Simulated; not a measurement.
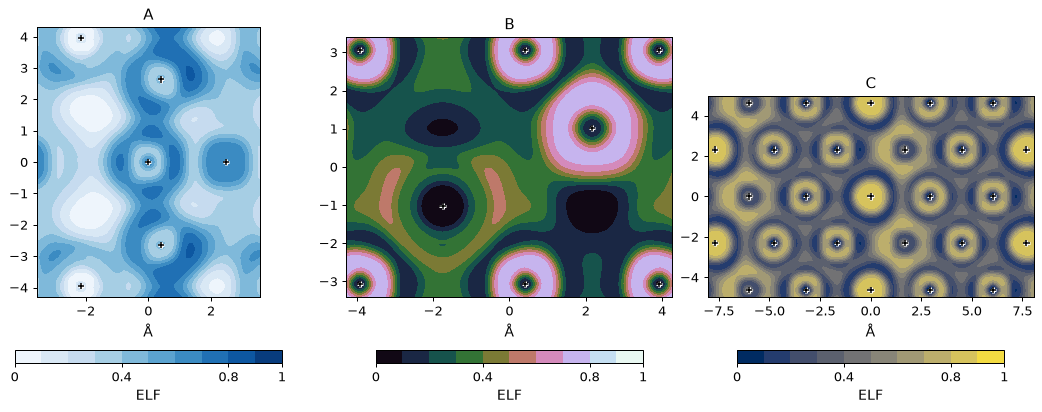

The ELF of 3 systems, each on a plane through atoms (crosses mark nuclei in the plane).

The calculation used an electronic-structure code, DFT PBE, scalar-relativistic, plane waves, PAW.

System 1: HfSiW3, the (11̄0) plane of the conventional cell. Space group I4mm; a generated structure, not necessarily the stable one.

```cif
data_structure
_symmetry_space_group_name_H-M 'P 1'
_symmetry_Int_Tables_number 1
_cell_length_a 3.2728
_cell_length_b 3.2728
_cell_length_c 15.4040
_cell_angle_alpha 90.000
_cell_angle_beta 90.000
_cell_angle_gamma 90.000
_cell_volume 164.99
loop_
_atom_site_label
_atom_site_type_symbol
_atom_site_fract_x
_atom_site_fract_y
_atom_site_fract_z
_atom_site_occupancy
Hf1 Hf 0.00000 0.00000 0.00312 1
Hf2 Hf 0.50000 0.50000 0.50312 1
Si1 Si 0.50000 0.50000 0.11311 1
Si2 Si 0.00000 0.00000 0.61311 1
W1 W 0.00000 0.00000 0.39541 1
W2 W 0.50000 0.50000 0.89541 1
W3 W 0.50000 0.50000 0.29530 1
W4 W 0.00000 0.00000 0.79530 1
W5 W 0.00000 0.00000 0.19306 1
W6 W 0.50000 0.50000 0.69306 1
```

System 2: Nb2SnSe, the (110) plane of the conventional cell. Space group P-6m2; a cell that goes back to a database of computed crystals (as listed there, or changed since), not necessarily the ambient phase; a generated structure, not necessarily the stable one; changed on purpose from its base cell (volume × 1.10, shape and atoms relaxed); computed pressure about −10 GPa in this cell.

```
CELL_PARAMETERS angstrom
3.53651 0.00000 0.00000
-1.76826 3.06271 0.00000
0.00000 0.00000 7.83748
ATOMIC_POSITIONS crystal
Nb 0.33333 0.66667 0.72333
Nb 0.33333 0.66667 0.27667
Sn 0.66667 0.33333 0.00000
Se 0.00000 0.00000 0.50000
```

System 3: SiGe3Pt, the (010) plane of the conventional cell. Space group P3₁21; a generated structure, not necessarily the stable one.

```xyz
15
Lattice="6.4098 0.0000 0.0000 -3.2049 5.5511 0.0000 0.0000 0.0000 7.9144" Properties=species:S:1:pos:R:3 pbc="T T T"
Si    0.1337    0.2316    0.0000
Si    6.1424    0.0000    2.6381
Si   -3.0712    5.3195    5.2763
Ge    3.9995    0.0000    6.5953
Ge   -0.7655    4.4343    4.9417
Ge    2.4394    1.1168    0.3345
Ge   -1.9997    3.4637    1.3191
Ge    4.2229    1.5542    2.9726
Ge   -0.2525    2.6710    7.5799
Ge    1.2052    2.0874    3.9572
Ge    2.9524    2.8801    5.6107
Ge    1.0180    3.9969    2.3036
Pt    2.1004    3.6380    0.0000
Pt    2.2090    0.0000    2.6381
Pt   -1.1045    1.9131    5.2763
```

Match each panel to its system.

Panel A is system 3, SiGe3Pt: the plane holds Si, Ge and Pt. Si–Pt (2.48 Å): the ELF peaks at about 0.75 in the valence shell of Si, 0.9 Å from its nucleus, and is about 0.45 at the midpoint. Panel B is system 2, Nb2SnSe: the plane holds Nb, Sn and Se. Nb–Se (2.69 Å): the ELF is about 0.35 at the midpoint. Panel C is system 1, HfSiW3: the plane holds Hf, Si and W. Si–W (2.62 Å): the ELF peaks at about 0.70 in the valence shell of Si, 0.9 Å from its nucleus, and is about 0.40 at the midpoint.

Wall times: PBE fixed-volume relaxation (4 atoms), 2.3 min; PBE cell relaxation (2 runs, 5 to 15 atoms), 13 to 19 min each. They ran on one thread of Intel Xeon at 2.5 GHz (Skylake/Cascade Lake). Launch command: `dft run input.yaml --threads 1 --pin off --max-ram 2560MiB --backend cpu --events-out ev --progress --plain --runs-dir out`. Each time covers all that its run computed. The hosts were shared, and the program was a development build.
